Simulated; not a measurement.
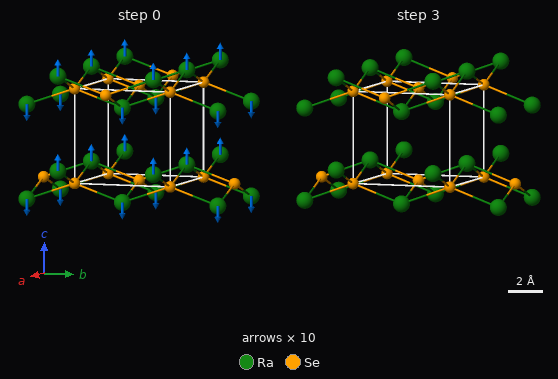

The structure of crystalline RaSe (built on the PbO type) (coarse preliminary run) before (left) and after (right) a relaxation, at one scale. The blue arrows give the displacements (the part carried along by the change of the cell is left out), 10 times their true length.

Style: ball-and-stick. Shown: the cell of the calculation, slightly off an axis.

Case: volume 53.506 Å^3/atom.

Computed with DFT PBE, scalar-relativistic, plane waves, PAW.

Input
```yaml
crystal:
  lattice:
    - [6.1012695348, 0.0, 0.0]
    - [0.0, 6.1012695348, 0.0]
    - [0.0, 0.0, 5.7493882709]
  atoms:
    - { symbol: Ra, position: [0.5, 0.0, 0.182738713] }
    - { symbol: Ra, position: [0.0, 0.5, 0.817261287] }
    - { symbol: Se, position: [0.0, 0.0, 0.0] }
    - { symbol: Se, position: [0.5, 0.5, 0.0] }
basis:
  ecutwfc: 600
  ecutrho_ratio: 5
kpoints:
  mp_grid: { grid: [4, 4, 4] }
hamiltonian:
  xc: pbe
scf:
  occupations: { method: gaussian, width: 0.05 }
output:
  forces: true
  stress: true
  eigenvalues: true
relax:
  f_tol: 0.04
  max_steps: 40
  cell: { stress_tol: 0.4, fix: [volume] }
```

Summarise the run.

Answer. The largest moves relative to the cell, 0.10 Å, are those of Ra1 and Ra2. Ra1 goes along +c. Se stays in place. The drawn cell changes at constant volume: a = b 6.101 → 6.185 Å (+1.4 %), c 5.749 → 5.596 Å (−2.7 %). Some distances before and after: Ra1–Se3 3.226 → 3.291 Å. Bond angles that change, for instance: Se3–Ra1–Se3 142.0° → 140.0°, Ra1–Se3–Ra1 142.0° → 140.0°. The space group stays P4/nmm (No. 129). Over 2 accepted moves (3 points after the start) the energy falls by 49.8 meV per cell of the calculation. The largest force component goes from 0.24 to 0.023 eV/Å. Pressure: 0.43 GPa at the start and −0.90 GPa at the end. At 1 point the geometry stayed and the basis and grid were re-selected for the new cell (energy shift of less than 0.05 meV per cell of the calculation at most each time).

The PBE fixed-volume relaxation behind this (4 atoms in its input) took 76 s (wall time) on 2 threads (processor not recorded). The program was a development build.
